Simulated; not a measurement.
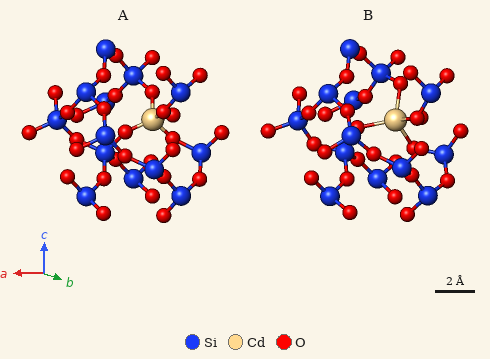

Two geometries of a defect cell of composition Si₂₃CdO₄₈ (cell charge −1), drawn at one scale. One is the start of a relaxation, the other its converged end. The picture is a ball-and-stick view of the atoms within 5.0 Å of the atom that moves most (axes of the cell of the calculation (origin shifted)), seen from a free direction.

Theory: DFT, PBEsol, PAW, plane waves. Settings: plane-wave cutoff 420 eV; k-point mesh 1 × 1 × 1; mesh shifted by (0.25, 0.25, 0.25); collinear spin; atoms relaxed in a fixed cell; force threshold 0.03 eV/Å; at most 80 steps.

Question: Which one is relaxed?

Answer: Structure B is the relaxed one. The largest moves, 0.71 Å, are those of O atoms. By element the largest moves are O 0.71 Å, Si 0.36 Å, Cd 0.28 Å. The lattice vectors keep their values. Near-neighbour distances that change, for instance: Cd–O 1.585 → 2.087 Å, Cd–O 1.551 → 2.023 Å, Cd–O 1.654 → 2.087 Å, Cd–O 1.641 → 2.023 Å. Among the angles between lasting bonds that change: Si–O–Cd 146.2° → 120.8°, Si–O–Cd 140.5° → 120.8°, O–Cd–O 110.3° → 129.8°. The energy falls by 15.196 eV per cell of the calculation in 11 geometry steps. The largest force component goes from 25 to 0.021 eV/Å. The run took 9.2 s on 1 × NVIDIA GB200 with 8 threads of Arm Neoverse-V2, peak memory 2 GiB.

Limits of the set-up: the cell is charged, on a uniform background, and energies carry no finite-size correction.
